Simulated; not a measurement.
Input file:

```
crystal:
  lattice:
    - [5.1269229567, 0.0, 0.0]
    - [0.0, 5.1269229567, 0.0]
    - [0.0, 0.0, 5.1269229567]
  atoms:
    - { symbol: Sc, position: [0.5, 0.5, 0.5] }
    - { symbol: Sb, position: [0.0, 0.0, 0.0] }
    - { symbol: Se, position: [0.0, 0.5, 0.5] }
    - { symbol: Se, position: [0.5, 0.5, 0.0] }
    - { symbol: Se, position: [0.5, 0.0, 0.5] }
basis:
  ecutwfc: 420
kpoints:
  mp_grid: { grid: [8, 8, 8] }
  band_path:
    path:
      - [[0.0, 0.0, 0.0], [0.0, 0.5, 0.0], [0.5, 0.5, 0.0], [0.0, 0.0, 0.0], [0.5, 0.5, 0.5], [0.0, 0.5, 0.0]]
      - [[0.5, 0.5, 0.5], [0.5, 0.5, 0.0]]
    npoints: 14
hamiltonian:
  xc: pbe
scf:
  occupations: { method: gaussian, width: 0.1 }
  n_extra_bands: 12
output:
  forces: true
  stress: true
  eigenvalues: true
  populations: true
  dos: { projected: true, de: 0.02, nscf_kmesh: { grid: [10, 10, 10] } }
  bader: true
  write_density: true
  write_potential: true
  elf: true
  volumetric_format: npy
```

Run with:

```sh
dft run input.yaml --threads 1 --pin off --max-ram 2560MiB --backend cpu --events-out ev --progress --plain --runs-dir out
```

Below, planes, directions and counts refer to the conventional cell (a = 5.13 Å, b = 5.13 Å, c = 5.13 Å, α = 90.00°, β = 90.00°, γ = 90.00°).

Space group Pm-3m; a structure generated by program, which may or may not match a known phase.

All numbers below come from DFT PBE, scalar-relativistic, plane waves, PAW.

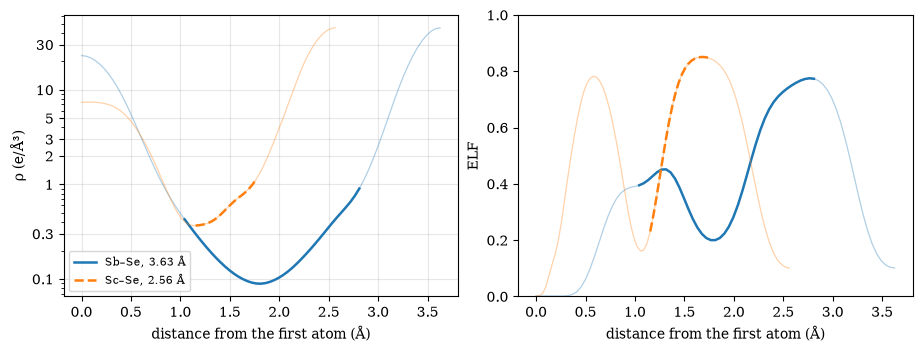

ScSbSe3. Valence charge density (pseudo) and ELF along straight lines between neighbouring atoms. Thin, pale parts lie inside the atomic spheres.

Core electrons are frozen (PAW), and the valence fields are smoothed inside the atomic spheres.

> What can be read from the curves?

Sb–Se (3.63 Å): the density is about 0.09 e/Å³ at the midpoint; the ELF is about 0.20 at the midpoint; no shared electron pair shows on this line.
Sc–Se (2.56 Å): ρ at the midpoint is about 0.39 e/Å³; the ELF is about 0.50 at the midpoint.

Cost: the PBE single point behind this (5 atoms in its input) took 69 s of wall time on one thread of Arm Neoverse V1, with a peak memory of 0.6 GiB. The host was shared, and the program was a development build.
